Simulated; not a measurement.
**Geometry relaxation of Si$_{3}$H$_{10}$O$_{2}$ (part 1 of 2)**

Si$_{3}$H$_{10}$O$_{2}$, computed with RKS BHLYP/def2-SVP.

The input holds or restrains some coordinates. It belongs to a series of runs on one base structure; here: pulled along the bonds that form and break, towards end B. Figures and captions count atoms from 1; the log counts them from 0 in places.

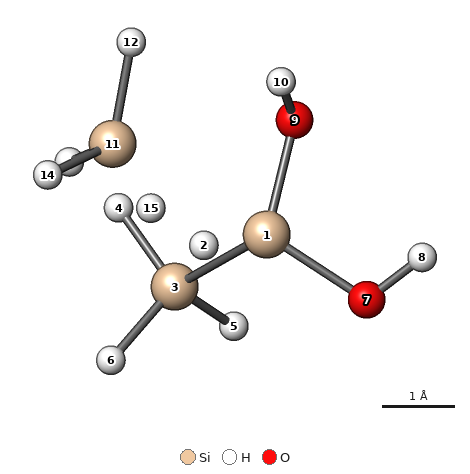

Fig. 1: The input geometry (ball-and-stick view, seen at a tilt; atoms are numbered from 1 in the order of the input). Bond lengths as drawn: H–O 1.01 Å, H–Si 1.46 Å, O–Si 1.68 Å and Si–Si 2.22 Å.

**Results in brief**

| quantity | value |
| --- | --- |
| outcome | converged under the restraints of the input |
| total energy | −27877.8837 eV |
| mean-field energy | −27877.8837 eV |
| largest force (length of the vector) at the end, held atoms and coordinates included | 1.635 eV/Å |
| hardware | 4 threads of Intel Xeon @ 2.50GHz (Skylake/Cascade Lake), 12 GiB of memory available, shared host |
| wall time | 91 s (CPU time 5.6 min) |
| peak memory | 0.37 GiB |

**Input**
```yaml
crystal:
  periodic: [false, false, false]
  atoms:
    - { symbol: Si, position_ang: [0.0, 0.0, 0.0] }
    - { symbol: H, position_ang: [0.0, 0.0, 1.81] }
    - { symbol: Si, position_ang: [2.0935, 0.0, -0.7393] }
    - { symbol: H, position_ang: [2.5508, -1.3762, -0.9079] }
    - { symbol: H, position_ang: [2.1573, 0.6939, -2.0222] }
    - { symbol: H, position_ang: [2.951, 0.6823, 0.2255] }
    - { symbol: O, position_ang: [-0.7913, 1.3709, -0.5594] }
    - { symbol: H, position_ang: [-1.7491, 1.1401, -0.7818] }
    - { symbol: O, position_ang: [-0.7913, -1.3709, -0.5594] }
    - { symbol: H, position_ang: [-1.2459, -1.8365, 0.2129] }
    - { symbol: Si, position_ang: [1.3153, -1.9973, 0.7946] }
    - { symbol: H, position_ang: [0.4966, -3.1999, 0.6724] }
    - { symbol: H, position_ang: [2.5185, -2.1437, -0.0193] }
    - { symbol: H, position_ang: [1.6939, -1.807, 2.1918] }
    - { symbol: H, position_ang: [0.5199, -0.7894, 1.8966] }
basis:
  gaussian: { orbitals: def2-SVP }
hamiltonian:
  xc: { name: BHLYP }
relax:
  f_tol: 0.15
  max_steps: 25
  restrain:
    - { distance: [0, 10], at: 2.22, k: 30.0 }
    - { distance: [14, 1], at: 0.66, k: 30.0 }
    - { distance: [0, 1], at: 2.66, k: 30.0 }
    - { distance: [14, 10], at: 2.66, k: 30.0 }
```

Run as:
```bash
dft run input.yaml --threads 4 --pin off --max-ram 5120MiB --backend cpu --events-out ev --progress --plain --runs-dir out
```

**What the program printed**
```
The last accepted step is kept in [file] (removed where the run ends without a failure and the disk answers)
Engine: dft, x86_64-unknown-linux-gnu
Functional definition: BHLYP
  parameter a = 0.5
  exchange = (1 - a)*b88_x + a*exact_x
  correlation = lyp_c
1344 factors; integrals over basis functions are off by at most 4.9e-4 eV
mean field evaluation 1: about -27864.9400 eV, gradient 5.6e1 eV
mean field evaluation 2: about -27861.4921 eV, gradient 7.1e1 eV
mean field evaluation 4: about -27870.8270 eV, gradient 1.9e0 eV
mean field evaluation 8: about -27870.8389 eV, gradient 4.7e-2 eV
mean field evaluation 16: about -27870.8389 eV, gradient 7.1e-5 eV
mean field -27870.83891455 eV, -1024.2344385767 hartree, gradient 7.1e-5 eV, S^2 0.000000; 0 other end points of the search recorded, 0 dependent functions left out
the calculation of the forces begins
reference -27870.83911770 eV, -1024.2344460421 hartree; 34, 34 occupied and 98, 98 virtual orbitals, 1344 factors
relax step   1: F+E_penalty+E_count = -27870.83891455 eV  Δ(F+E_penalty+E_count) = +0.000e0 eV  max|allowed force component| = 2.735e0 eV/Å  E_restraint = 24.07004353 eV  max|allowed force component, restraints' pulls added| = 2.567e1 eV/Å  Δτ_max = 0.0000 Å  (28 SCF iters, accepted)
  distance Si 0 - Si 10 = 2.5200 Å
  distance H 14 - H 1 = 0.9492 Å
  distance Si 0 - H 1 = 1.8100 Å
  distance H 14 - Si 10 = 1.8183 Å
these checks for a lower state are left out or cut short: starts, cluster_reference, orbital_swaps, neighbouring_geometries, increment
1344 factors; integrals over basis functions are off by at most 6.3e-4 eV
mean field -27871.38712558 eV, -1024.2545849602 hartree, gradient 1.6e-5 eV, S^2 0.000000; 0 other end points of the search recorded, 0 dependent functions left out
[... from here on the field's lines of each further geometry are left out, up to the last ...]
relax step   2: F+E_penalty+E_count = -27871.38712558 eV  Δ(F+E_penalty+E_count) = -5.482e-1 eV  max|allowed force component| = 3.563e0 eV/Å  E_restraint = 10.59409885 eV  max|allowed force component, restraints' pulls added| = 1.704e1 eV/Å  Δτ_max = 0.1947 Å  (38 SCF iters, accepted)
relax step   3: F+E_penalty+E_count = -27871.95284339 eV  Δ(F+E_penalty+E_count) = -5.657e-1 eV  max|allowed force component| = 5.148e0 eV/Å  E_restraint = 3.06456734 eV  max|allowed force component, restraints' pulls added| = 7.966e0 eV/Å  Δτ_max = 0.1947 Å  (32 SCF iters, accepted)
relax step   4: F+E_penalty+E_count = -27873.62727309 eV  Δ(F+E_penalty+E_count) = -1.674e0 eV  max|allowed force component| = 3.898e0 eV/Å  E_restraint = 0.61907281 eV  max|allowed force component, restraints' pulls added| = 3.324e0 eV/Å  Δτ_max = 0.1949 Å  (31 SCF iters, accepted)
relax step   5: F+E_penalty+E_count = -27875.08570847 eV  Δ(F+E_penalty+E_count) = -1.458e0 eV  max|allowed force component| = 2.566e0 eV/Å  E_restraint = 0.17835766 eV  max|allowed force component, restraints' pulls added| = 1.642e0 eV/Å  Δτ_max = 0.1950 Å  (30 SCF iters, accepted)
relax step   6: F+E_penalty+E_count = -27876.04955870 eV  Δ(F+E_penalty+E_count) = -9.639e-1 eV  max|allowed force component| = 1.845e0 eV/Å  E_restraint = 0.15489129 eV  max|allowed force component, restraints' pulls added| = 9.746e-1 eV/Å  Δτ_max = 0.1949 Å  (30 SCF iters, accepted)
relax step   7: F+E_penalty+E_count = -27876.69181925 eV  Δ(F+E_penalty+E_count) = -6.423e-1 eV  max|allowed force component| = 1.539e0 eV/Å  E_restraint = 0.12430712 eV  max|allowed force component, restraints' pulls added| = 7.360e-1 eV/Å  Δτ_max = 0.1947 Å  (30 SCF iters, accepted)
relax step   8: F+E_penalty+E_count = -27877.09146675 eV  Δ(F+E_penalty+E_count) = -3.996e-1 eV  max|allowed force component| = 1.357e0 eV/Å  E_restraint = 0.09786685 eV  max|allowed force component, restraints' pulls added| = 6.428e-1 eV/Å  Δτ_max = 0.1971 Å  (29 SCF iters, accepted)
relax step   9: F+E_penalty+E_count = -27877.32061452 eV  Δ(F+E_penalty+E_count) = -2.291e-1 eV  max|allowed force component| = 1.203e0 eV/Å  E_restraint = 0.10040181 eV  max|allowed force component, restraints' pulls added| = 7.812e-1 eV/Å  Δτ_max = 0.1999 Å  (28 SCF iters, accepted)
relax step  10: F+E_penalty+E_count = -27877.51438903 eV  Δ(F+E_penalty+E_count) = -1.938e-1 eV  max|allowed force component| = 1.236e0 eV/Å  E_restraint = 0.09954476 eV  max|allowed force component, restraints' pulls added| = 4.595e-1 eV/Å  Δτ_max = 0.1950 Å  (26 SCF iters, accepted)
relax step  11: F+E_penalty+E_count = -27877.63042777 eV  Δ(F+E_penalty+E_count) = -1.160e-1 eV  max|allowed force component| = 1.208e0 eV/Å  E_restraint = 0.09221255 eV  max|allowed force component, restraints' pulls added| = 3.621e-1 eV/Å  Δτ_max = 0.2000 Å  (25 SCF iters, accepted)
relax step  12: F+E_penalty+E_count = -27877.72920106 eV  Δ(F+E_penalty+E_count) = -9.877e-2 eV  max|allowed force component| = 1.262e0 eV/Å  E_restraint = 0.09415041 eV  max|allowed force component, restraints' pulls added| = 6.396e-1 eV/Å  Δτ_max = 0.1940 Å  (27 SCF iters, accepted)
relax step  13: F+E_penalty+E_count = -27877.79233841 eV  Δ(F+E_penalty+E_count) = -6.314e-2 eV  max|allowed force component| = 1.368e0 eV/Å  E_restraint = 0.07823342 eV  max|allowed force component, restraints' pulls added| = 1.924e-1 eV/Å  Δτ_max = 0.2000 Å  (27 SCF iters, accepted)
relax step  14: F+E_penalty+E_count = -27877.81798900 eV  Δ(F+E_penalty+E_count) = -2.565e-2 eV  max|allowed force component| = 1.387e0 eV/Å  E_restraint = 0.07439322 eV  max|allowed force component, restraints' pulls added| = 2.596e-1 eV/Å  Δτ_max = 0.2000 Å  (29 SCF iters, accepted)
relax step  15: F+E_penalty+E_count = -27877.83925376 eV  Δ(F+E_penalty+E_count) = -2.126e-2 eV  max|allowed force component| = 1.362e0 eV/Å  E_restraint = 0.07382842 eV  max|allowed force component, restraints' pulls added| = 1.248e-1 eV/Å  Δτ_max = 0.2000 Å  (28 SCF iters, accepted)
relax step  16: F+E_penalty+E_count = -27877.83349699 eV  Δ(F+E_penalty+E_count) = +5.757e-3 eV  max|allowed force component| = 1.327e0 eV/Å  E_restraint = 0.07594716 eV  max|allowed force component, restraints' pulls added| = 8.530e-1 eV/Å  Δτ_max = 0.1915 Å  (29 SCF iters, rejected (line search))
relax step  17: F+E_penalty+E_count = -27877.84626430 eV  Δ(F+E_penalty+E_count) = -7.011e-3 eV  max|allowed force component| = 1.323e0 eV/Å  E_restraint = 0.07321234 eV  max|allowed force component, restraints' pulls added| = 1.314e-1 eV/Å  Δτ_max = 0.0924 Å  (25 SCF iters, accepted)
relax step  18: F+E_penalty+E_count = -27877.85448591 eV  Δ(F+E_penalty+E_count) = -8.222e-3 eV  max|allowed force component| = 1.225e0 eV/Å  E_restraint = 0.07732794 eV  max|allowed force component, restraints' pulls added| = 2.747e-1 eV/Å  Δτ_max = 0.0959 Å  (25 SCF iters, accepted)
relax step  19: F+E_penalty+E_count = -27877.86851863 eV  Δ(F+E_penalty+E_count) = -1.403e-2 eV  max|allowed force component| = 1.156e0 eV/Å  E_restraint = 0.08642525 eV  max|allowed force component, restraints' pulls added| = 3.696e-1 eV/Å  Δτ_max = 0.1466 Å  (25 SCF iters, accepted)
relax step  20: F+E_penalty+E_count = -27877.86544223 eV  Δ(F+E_penalty+E_count) = +3.076e-3 eV  max|allowed force component| = 1.223e0 eV/Å  E_restraint = 0.07511748 eV  max|allowed force component, restraints' pulls added| = 9.200e-2 eV/Å  Δτ_max = 0.0497 Å  (25 SCF iters, accepted)
relax step  21: F+E_penalty+E_count = -27877.88219584 eV  Δ(F+E_penalty+E_count) = -1.675e-2 eV  max|allowed force component| = 1.148e0 eV/Å  E_restraint = 0.08639998 eV  max|allowed force component, restraints' pulls added| = 3.489e-1 eV/Å  Δτ_max = 0.1815 Å  (23 SCF iters, accepted)
relax step  22: F+E_penalty+E_count = -27877.88002059 eV  Δ(F+E_penalty+E_count) = +2.175e-3 eV  max|allowed force component| = 1.193e0 eV/Å  E_restraint = 0.07981253 eV  max|allowed force component, restraints' pulls added| = 2.838e-1 eV/Å  Δτ_max = 0.0491 Å  (24 SCF iters, accepted)
relax step  23: F+E_penalty+E_count = -27877.87695446 eV  Δ(F+E_penalty+E_count) = +3.066e-3 eV  max|allowed force component| = 1.450e0 eV/Å  E_restraint = 0.07258940 eV  max|allowed force component, restraints' pulls added| = 3.372e-1 eV/Å  Δτ_max = 0.2000 Å  (25 SCF iters, accepted)
relax step  24: F+E_penalty+E_count = -27877.87148896 eV  Δ(F+E_penalty+E_count) = +5.465e-3 eV  max|allowed force component| = 1.667e0 eV/Å  E_restraint = 0.06570399 eV  max|allowed force component, restraints' pulls added| = 1.931e-1 eV/Å  Δτ_max = 0.1638 Å  (25 SCF iters, accepted)
the calculation of the forces begins
reference -27877.88366761 eV, -1024.4933284765 hartree; 34, 34 occupied and 98, 98 virtual orbitals, 1340 factors
relax step  25: F+E_penalty+E_count = -27877.88345631 eV  Δ(F+E_penalty+E_count) = -1.197e-2 eV  max|allowed force component| = 1.494e0 eV/Å  E_restraint = 0.07115175 eV  max|allowed force component, restraints' pulls added| = 1.055e-1 eV/Å  Δτ_max = 0.0794 Å  (25 SCF iters, accepted)
```

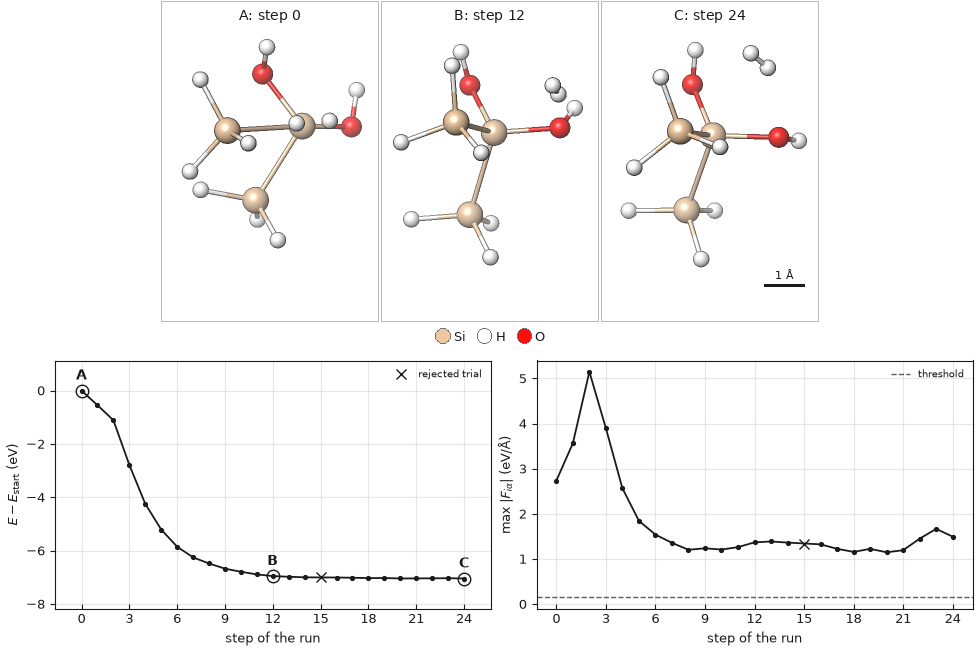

Fig. 2: Frames of the restrained relaxation (ball-and-stick view, seen at a tilt) above the curves, on which the letters mark them (the first geometry is step 0 here and step 1 in the log).

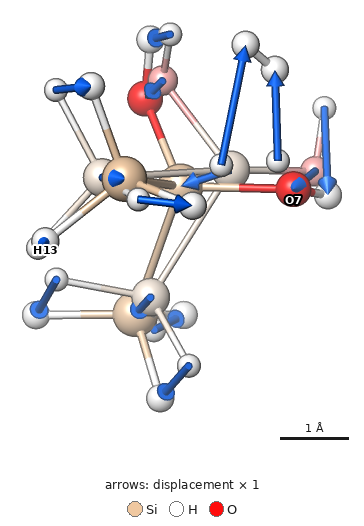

Fig. 3: Start (faint) and end (solid) with the displacements as blue arrows, at true length (ball-and-stick view, seen at a tilt). The two geometries are laid on each other by the best rigid fit. The atom that moves furthest after the best rigid fit is H15 (1.81 Å). Largest moves by element: H 1.81 Å, O 1.50 Å, Si 0.96 Å. Among the contacts that change: Si1–Si11 2.520 → 2.260 Å, H2–H15 0.949 → 0.715 Å, Si1–Si3 2.220 → 2.350 Å, O7–H8 1.010 → 0.954 Å. New bonds form: H2–H15 (0.95 → 0.71 Å). Among the angles that change: O7–Si1–Si11 176.6° → 106.6°, Si3–Si1–Si11 67.2° → 115.2°, O9–Si1–Si11 72.8° → 110.9°. Over 24 geometry steps the energy falls by 7.045 eV. The largest force component goes from 2.7 to 1.5 eV/Å. The line search rejected the trial step at point 15 (counted from 0) and went back. (Atoms are counted from 1 in the order of the input.)

```
  distance Si 0 - Si 10 = 2.2605 Å
  distance H 14 - H 1 = 0.7145 Å
  distance Si 0 - H 1 = 2.6680 Å
  distance H 14 - Si 10 = 2.6683 Å
1340 factors; integrals over basis functions are off by at most 5.1e-4 eV
mean field -27877.88345631 eV, -1024.4933207112 hartree, gradient 2.5e-5 eV, S^2 0.000000; 1 other end points of the search recorded, 0 dependent functions left out
the calculation of the forces begins
reference -27877.88366761 eV, -1024.4933284765 hartree; 34, 34 occupied and 98, 98 virtual orbitals, 1340 factors
Total energy: -27877.88366761 eV, -1024.4933284765 hartree
Atom 0 at     0.576179    -0.521198    -0.134746 Å, force    -0.179751     0.816732    -1.037649 eV/Å
Atom 1 at    -1.118341    -0.598062     1.924639 Å, force    -0.003115     1.494186    -0.376117 eV/Å
Atom 2 at     2.214858     0.148587    -1.679870 Å, force    -0.000354    -0.006065     0.002060 eV/Å
Atom 3 at     2.705379    -0.986212    -2.498451 Å, force    -0.002442    -0.000117    -0.002420 eV/Å
Atom 4 at     1.652362     1.186359    -2.582352 Å, force     0.004362    -0.002541    -0.003860 eV/Å
Atom 5 at     3.368450     0.744994    -0.959372 Å, force    -0.000013    -0.004252    -0.005276 eV/Å
Atom 6 at     0.036208     0.842559     0.664431 Å, force    -0.027708    -0.090985    -0.080023 eV/Å
Atom 7 at    -0.261928     1.574699     0.129661 Å, force    -0.005028     0.033445     0.003101 eV/Å
Atom 8 at    -0.612367    -1.209872    -1.075604 Å, force    -0.012435     0.064213     0.105452 eV/Å
Atom 9 at    -1.329494    -1.651042    -0.624694 Å, force    -0.003871    -0.004373    -0.043418 eV/Å
Atom 10 at     1.285025    -1.963294     1.455096 Å, force     0.617316    -0.849659     0.788344 eV/Å
Atom 11 at     0.310518    -3.067589     1.643336 Å, force     0.000159    -0.000555    -0.000870 eV/Å
Atom 12 at     2.566987    -2.581312     1.022841 Å, force     0.005893     0.003852     0.004862 eV/Å
Atom 13 at     1.512497    -1.288704     2.754248 Å, force    -0.001316    -0.001241     0.005407 eV/Å
Atom 14 at    -1.187132    -1.263614     2.175337 Å, force    -0.391698    -1.452640     0.640408 eV/Å
Dipole moment:    -0.278525     0.068574     0.015986 e Å
```

**Trajectory as extended XYZ (Å, eV, eV/Å), 15 of the 25 frames kept, from step=1 to step=25**
```
15
Properties=species:S:1:pos:R:3:forces:R:3 step=1 energy=-27870.83892
Si    0.0000    0.0000    0.0000   -0.0152   0.8473   0.5959
H     0.0000    0.0000    1.8100   -0.6103   1.0284  -0.6263
Si    2.0935    0.0000   -0.7393    1.0303   1.5938  -1.6102
H     2.5508   -1.3762   -0.9079    0.6297   1.6110  -2.4870
H     2.1573    0.6939   -2.0222    0.0606   0.8181  -0.4964
H     2.9510    0.6823    0.2255    0.3355   0.0074   0.4361
O    -0.7913    1.3709   -0.5594   -2.7347  -1.8271  -0.0400
H    -1.7491    1.1401   -0.7818    2.0203   0.9193   0.3218
O    -0.7913   -1.3709   -0.5594   -2.6752   0.0597   1.9907
H    -1.2459   -1.8365    0.2129    0.9292   0.6900  -2.2239
Si    1.3153   -1.9973    0.7946    0.5865  -2.4529   2.1855
H     0.4966   -3.1999    0.6724   -0.3411  -0.5893   0.3317
H     2.5185   -2.1437   -0.0193    0.1859  -2.0250   1.9716
H     1.6939   -1.8070    2.1918    0.8066  -0.8882   1.5137
H     0.5199   -0.7894    1.8966   -0.2082   0.2075  -1.8633
```
